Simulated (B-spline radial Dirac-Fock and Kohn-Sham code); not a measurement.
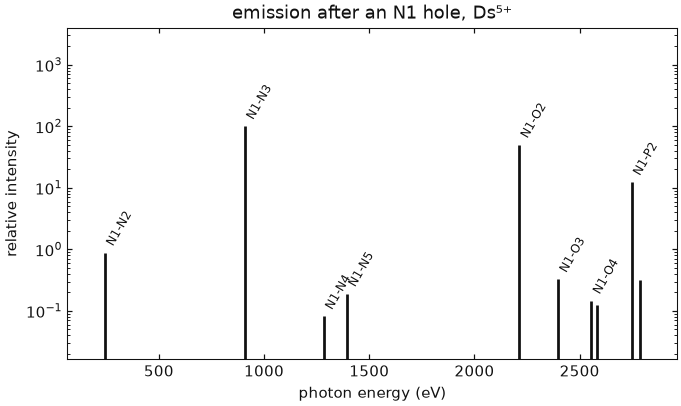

X-ray emission lines that fill an N1 (4s) hole, as sticks, on a logarithmic intensity axis. Multiplet splitting by the open shell is left out. System: darmstadtium in charge state +5 (Ds⁵⁺) in the configuration [Rn] 5f14 6d5. The calculation used independent-particle rates on relativistic LDA orbitals of the hole state (multipoles to L = 3), energies from Dirac–Fock ΔSCF (a radial B-spline solver). Widths ruled by Coster–Kronig decay come out up to twice the measured ones in this model.

The strongest line is N1-N3 at 909.1 eV with 60.8 % of the photons, then N1-O2 at 2.2126 keV (30 %), N1-P2 at 2.7471 keV (7.5 %), N1-N2 at 242.9 eV (0.54 %), N1-O3 at 2.3973 keV (0.20 %). The hole has a width of 15.3 eV and a fluorescence yield of 0.00221.
